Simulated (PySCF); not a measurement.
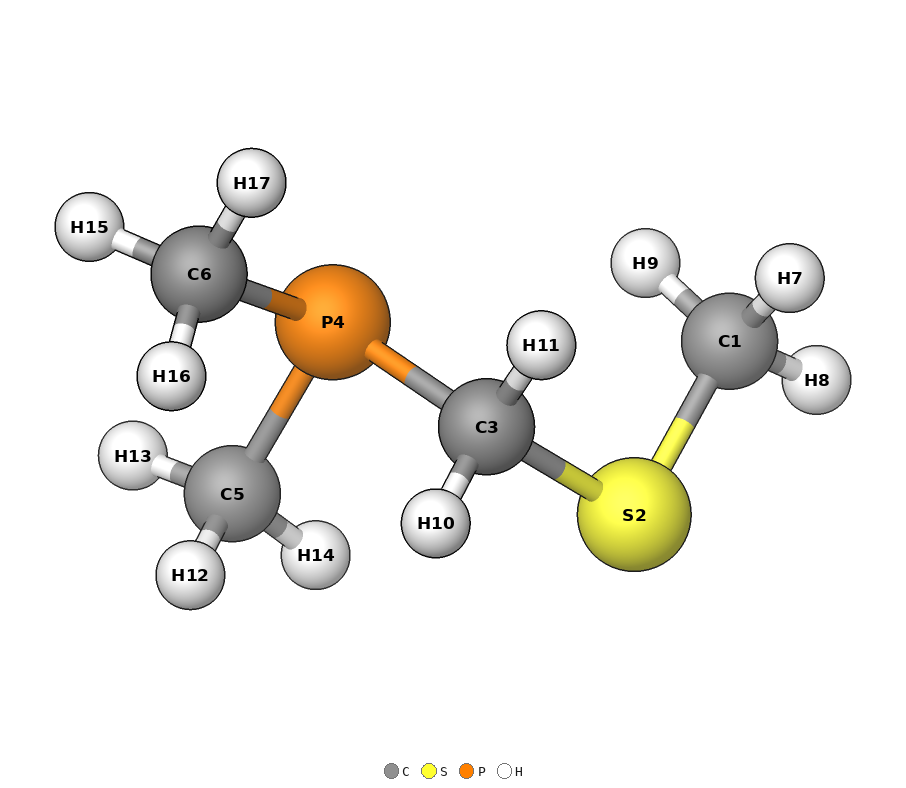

Computed geometry: PBE0-D3(BJ)/def2-SVP optimisation. No frequency run is at hand to confirm it as a minimum. Method: B3LYP/pcJ-1 indirect spin-spin coupling, non-relativistic, gas phase (PySCF 2.14.0). Isotopes: 13C, 1H, 31P, 33S.

Give the spin–spin coupling constants of these pairs, with the number of bonds between them: C3/P4, P4/C5, P4/C6, S2/P4, P4/H16, P4/H13, P4/H12, P4/H11, P4/H14, P4/H10, P4/H17, P4/H15, C1/P4.

| pair | bonds apart | J (Hz) |
| --- | --- | --- |
| C3, P4 | 1 | −38.4 |
| P4, C5 | 1 | −27.9 |
| P4, C6 | 1 | −30.0 |
| S2, P4 | 2 | 6.5 |
| P4, H16 | 2 | 0.9 |
| P4, H13 | 2 | 20.7 |
| P4, H12 | 2 | −2.7 |
| P4, H11 | 2 | 25.3 |
| P4, H14 | 2 | 7.9 |
| P4, H10 | 2 | −0.6 |
| P4, H17 | 2 | 14.0 |
| P4, H15 | 2 | 15.5 |
| C1, P4 | 3 | 16.7 |

Timing: the B3LYP/pcJ-1 indirect spin-spin coupling run behind this (17 atoms in its input) took 81 s of wall time on one thread of Arm Neoverse V1, with a peak memory of 1.2 GiB. The host was shared with other jobs, which can slow a run.
